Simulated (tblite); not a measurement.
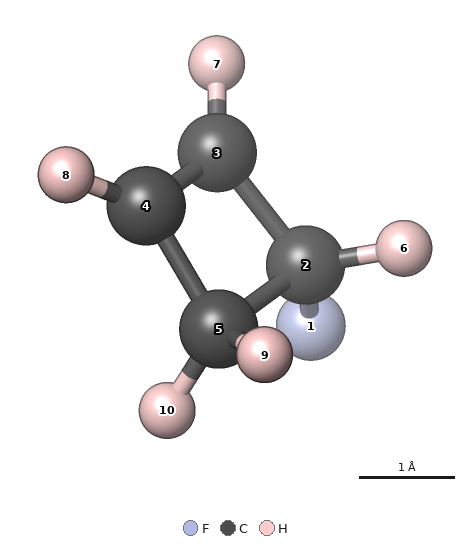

**Figure 1.** The structure (ball-and-stick view, seen at a tilt; atoms are numbered from 1 in the order of the input).

**Frequency calculation, with input and output: C₄H₅F**

- system: C₄H₅F
- method: GFN2-xTB harmonic vibrations, gas phase (tblite 0.8.0)

It belongs to a series of runs on one base structure; here: constitutional isomer.

## The input
```
{"job": {"kind": "ir", "xc": "GFN2-xTB", "basis": "xTB"}, "charge": 0, "multiplicity": 1}
F     -1.771698     0.848162     0.626502
C     -0.805769     0.413909    -0.247581
C      0.572174     0.993545    -0.064389
C      1.124100    -0.190904     0.183554
C     -0.170431    -0.955230     0.106887
H     -1.233979     0.494308    -1.251404
H      0.928964     2.003572    -0.131646
H      2.128538    -0.526499     0.362840
H     -0.240030    -1.722046    -0.663202
H     -0.522986    -1.354163     1.055912
```

The first line tells a small driver script what to run in tblite; the rest is the geometry in Å.

Run as:
```bash
OMP_NUM_THREADS=1 python <driver script> task.json out
```

## Output
```
mode    cm-1     km/mol
  1     205.5      2.18
  2     376.6      6.73
  3     487.3      7.29
  4     727.9     12.38
  5     825.6      0.23
  6     847.3     35.24
  7     914.6      3.44
  8     960.9      4.01
  9    1009.5     10.76
 10    1021.4      5.44
 11    1033.3     16.15
 12    1094.4     41.52
 13    1153.0      0.39
 14    1170.2     27.07
 15    1199.8      3.43
 16    1252.4      5.72
 17    1293.8     50.16
 18    1442.2      3.80
 19    1653.2      1.70
 20    2929.5     39.82
 21    2996.6     34.68
 22    3015.7     17.51
 23    3128.1     22.80
 24    3148.8     35.97
```

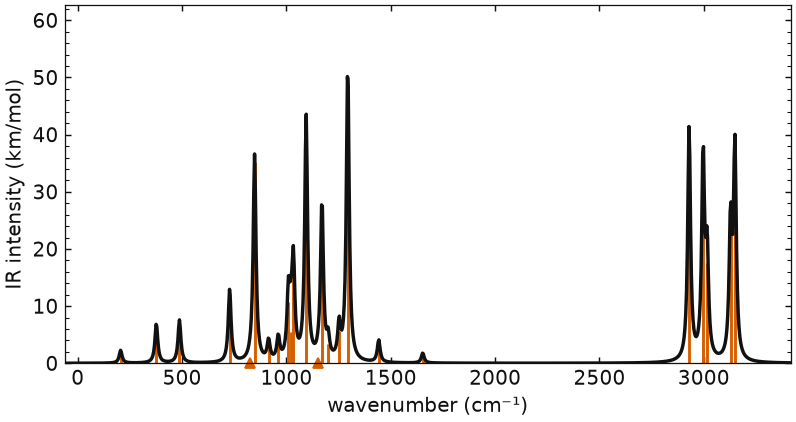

**Figure 2.** Harmonic infrared spectrum, unscaled: sticks (degenerate modes added up, dark ones marked on the axis) with a Lorentzian envelope of 16 cm⁻¹ full width, scaled to the tallest stick. 24 modes from 206 to 3149 cm⁻¹, none imaginary. The strongest line is at 1294 cm⁻¹ (50 km/mol).

## Results in brief

- outcome: converged
- total energy: −429.4641 eV
- zero-point energy: 48.4450 kcal/mol
- hardware: 1 CPU thread, shared host
- peak memory: 0.18 GiB

Time and hardware: the GFN2-xTB harmonic vibrations run behind this (10 atoms in its input) needed 0.22 s (wall time) on one thread of Arm Neoverse N1. The machine was shared, so the time is rough.
